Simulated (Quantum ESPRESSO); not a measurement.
# Band gap under strain: F-CC-F chair monolayer

Runs of an F-CC-F chair monolayer, by PBE in Quantum ESPRESSO; each point is a run of its own.

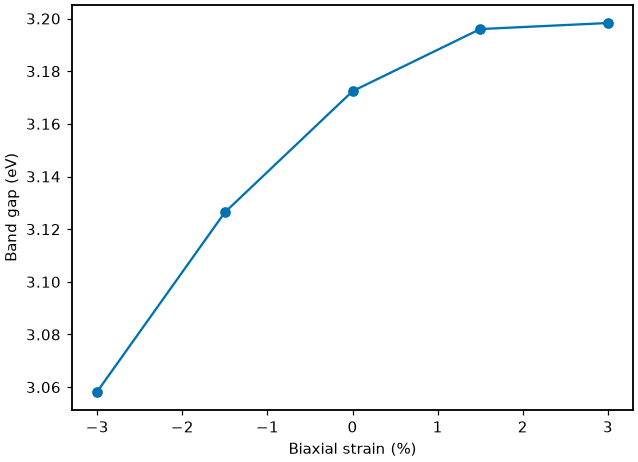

The gap is 3.17 eV in the starting cell, from which the strain counts, 3.06 eV at −3 % and 3.20 eV at +3 %. The gaps are taken between the mesh's k-points, so a finer mesh can make them a little smaller.

```
Biaxial strain (%)  Band gap (eV)
                −3           3.06
              −1.5           3.13
                 0           3.17
               1.5           3.20
                 3           3.20
```

Values given without a source come from calculations.

The run (Quantum ESPRESSO, whole script of 5 runs, PBE, CF, k-mesh 18×18×1, cutoff 40 Ry) took 1.9 min on 2 MPI ranks of Arm Neoverse V2, shared host.

[This study's Quantum ESPRESSO runs used version 7.5.]
